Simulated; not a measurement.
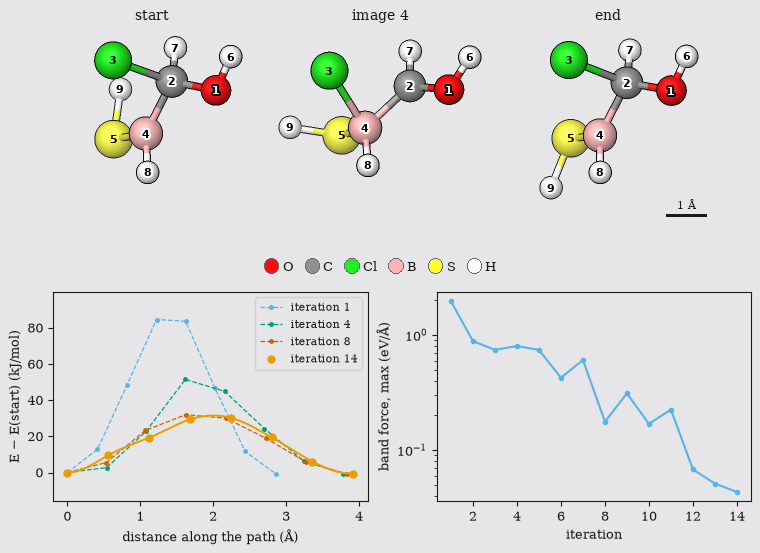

A nudged-elastic-band calculation for CH$_{4}$BClOS. Images are numbered from 0 (start) to 7 (end). The plot follows the band through its iterations. A ball-and-stick model, seen from a free direction.

These are results of RKS PBE/6-31G*, not measurements.

Input
```yaml
crystal:
  periodic: [false, false, false]
  atoms:
    - { symbol: O, position_ang: [1.285303, -0.183768, -1.273833] }
    - { symbol: C, position_ang: [0.592088, 0.08544, -0.119519] }
    - { symbol: Cl, position_ang: [1.203421, -0.98247, 1.360446] }
    - { symbol: B, position_ang: [-0.87921, -0.491649, -0.132392] }
    - { symbol: S, position_ang: [-2.279351, 0.30343, 0.649925] }
    - { symbol: H, position_ang: [2.175108, 0.225725, -1.212422] }
    - { symbol: H, position_ang: [0.751361, 1.106817, 0.268657] }
    - { symbol: H, position_ang: [-1.102633, -1.5222, -0.701824] }
    - { symbol: H, position_ang: [-1.657487, 1.412275, 1.143762] }
basis:
  gaussian: { orbitals: "6-31G*" }
hamiltonian:
  xc: pbe
neb:
  order_check: false
  images: 6
  f_tol: 0.05
  max_iterations: 44
  initial_path: idpp
  climbing: false
  final_atoms:
    - { symbol: O, position_ang: [1.29626625, -0.25043227, -1.3388517] }
    - { symbol: C, position_ang: [0.78394161, 0.13486236, -0.1245693] }
    - { symbol: Cl, position_ang: [1.31581947, -1.05013937, 1.29771896] }
    - { symbol: B, position_ang: [-0.76141581, -0.16434746, 0.02056563] }
    - { symbol: S, position_ang: [-1.78875925, 1.0197282, 0.8947264] }
    - { symbol: H, position_ang: [2.24732744, -0.01132603, -1.37135783] }
    - { symbol: H, position_ang: [1.17196917, 1.10177785, 0.23936428] }
    - { symbol: H, position_ang: [-1.2167676, -1.15951819, -0.46691933] }
    - { symbol: H, position_ang: [-2.95978129, 0.3329949, 0.83212289] }
```

Launched with:
```bash
dft run input.yaml --threads 1 --pin off --max-ram 2048MiB --backend cpu --events-out ev --progress --plain --runs-dir out
```

Did the band converge, and can the barrier be trusted?

The run is converged, with reservations. The band converged in 14 iterations. The largest component of the band force went from 2 to 0.043 eV/Å. No image climbed, so unless symmetry puts the highest image on the saddle point, the true maximum along this path can be higher. The first iteration put the highest image at 84.6 kJ/mol. The energy climbs by 30.2 kJ/mol to image 4 and then falls by 30.9 kJ/mol, so the end point sits at −0.7 kJ/mol.

Cost: 8.6 min on 1 thread of Intel(R) Xeon(R) Processor @ 2.50GHz (Skylake/Cascade Lake) (shared host), peak memory 0.14 GiB.
